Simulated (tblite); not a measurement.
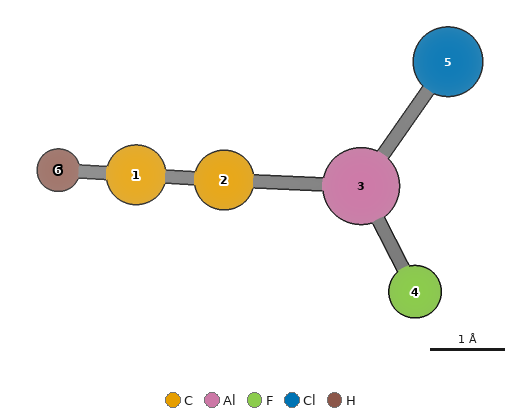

*The structure (ball-and-stick view, seen on its broad side; atoms are numbered from 1 in the order of the input). Sticks mark near contacts.*

Bond lengths as drawn: Al–C 1.88 Å, Al–Cl 2.07 Å, Al–F 1.64 Å, C–C 1.21 Å and C–H 1.07 Å.

**C2HAlClF: energy and gradient calculation**

The run: energy and gradient calculation of C2HAlClF, multiplicity 3. Method and program: GFN1-xTB, U-SCC (tblite 0.8.0).

The geometry is that of the parent species in another charge or spin state. The geometry comes from this level: PBE0-D4/def2-TZVP.

The input (calc.py):
```python
# GFN1-xTB energy and gradient with ASE
import json
import numpy as np
from ase import Atoms
from ase.units import Bohr
from tblite.ase import TBLite
from ase.units import kJ, mol as mol_
from ase.units import Debye

mol = Atoms(["C", "C", "Al", "F", "Cl", "H"], positions=Bohr * np.array([
    [0.149666, 1.039916, 3.385633],
    [0.040251, 0.276089, 1.236259],
    [-0.116974, -0.862282, -2.121596],
    [-0.827322, -3.811011, -2.725174],
    [0.588461, 1.521796, -5.145535],
    [0.245664, 1.714737, 5.283296],
]))
start = mol.get_positions()

mol.calc = TBLite(
    method="GFN1-xTB",
    charge=0,
    multiplicity=3,
    accuracy=0.1,
    spin_polarization=1.0,
)
print(f"E: {mol.get_potential_energy() / (kJ / mol_):.6f} kJ/mol")
print(f"Dipole: {np.linalg.norm(mol.get_dipole_moment()) / Debye:.4f} D")
print("Charges:", np.round(mol.get_charges(), 4))
print("Forces (eV/angstrom):")
for a, F in zip(mol, mol.get_forces()):
    print(f"{a.symbol:<2} {F[0]:11.6f} {F[1]:11.6f} {F[2]:11.6f}")
json.dump(dict(energy=mol.get_potential_energy(), forces=mol.get_forces().tolist(), dipole=mol.get_dipole_moment().tolist(), charges=mol.get_charges().tolist(),
               symbols=mol.get_chemical_symbols(), start=start.tolist(), final=mol.positions.tolist()), open("results.json", "w"))
```

Hardware: 1 thread of Intel Xeon @ 2.70GHz, 189 GiB of memory available, shared host.

Launched with:
```bash
python calc.py
```

Output:
```
------------------------------------------------------------
  cycle        total energy    energy error   density error
------------------------------------------------------------
      1     -15.22212163229  -1.5376012E+01   3.8976185E-01
      2     -15.00343186517   2.1868977E-01   4.5665295E-01
      3     -15.30944154219  -3.0600968E-01   2.2056156E-01
      4     -15.18662741875   1.2281412E-01   2.1363944E-01
      5     -15.30324250517  -1.1661509E-01   1.1191638E-01
      6     -15.30932372874  -6.0812236E-03   5.9708903E-02
      7     -15.31095387463  -1.6301459E-03   4.3093662E-02
      8     -15.31398901662  -3.0351420E-03   2.1355324E-02
      9     -15.31395503015   3.3986468E-05   2.3183074E-02
     10     -15.31343665545   5.1837470E-04   2.3318130E-02
     11     -15.31436831167  -9.3165623E-04   4.1406238E-03
     12     -15.31435538539   1.2926282E-05   4.2960215E-03
     13     -15.31437971314  -2.4327745E-05   3.0943573E-03
     14     -15.31439628047  -1.6567332E-05   1.2498406E-03
     15     -15.31439913073  -2.8502571E-06   2.0684212E-04
     16     -15.31439921425  -8.3526722E-08   1.2204003E-04
     17     -15.31439923523  -2.0978103E-08   3.9752276E-05
     18     -15.31439923745  -2.2220679E-09   2.5895508E-05
     19     -15.31439923891  -1.4568915E-09   2.9178583E-06
     20     -15.31439923893  -2.0330404E-11   4.0575693E-07
------------------------------------------------------------

 total:                                   0.011 sec
E: -40207.949670 kJ/mol
Dipole: 3.6844 D
Charges: [-0.0227 -0.0255  0.2991 -0.3199 -0.0109  0.0799]
Forces (eV/angstrom):
C     0.047554    0.214695    0.139670
C     0.247512    1.641844    4.305247
Al   -0.236086   -1.222239   -1.803020
F    -0.684257   -2.803663   -0.338093
Cl    0.655196    2.278858   -2.379459
H    -0.029920   -0.109497    0.075656
```

Results in brief:

| quantity | value |
| --- | --- |
| outcome | converged |
| total energy | −15.314399 hartree |
| largest force | 4.614 eV/Å |
| dipole moment | 3.68 D |
| peak memory | 0.067 GiB |

Time and hardware: the tblite run behind this (6 atoms in its input) took 0.22 s of wall time on one thread of Intel Xeon at 2.7 GHz. The machine was shared, so the time is rough.
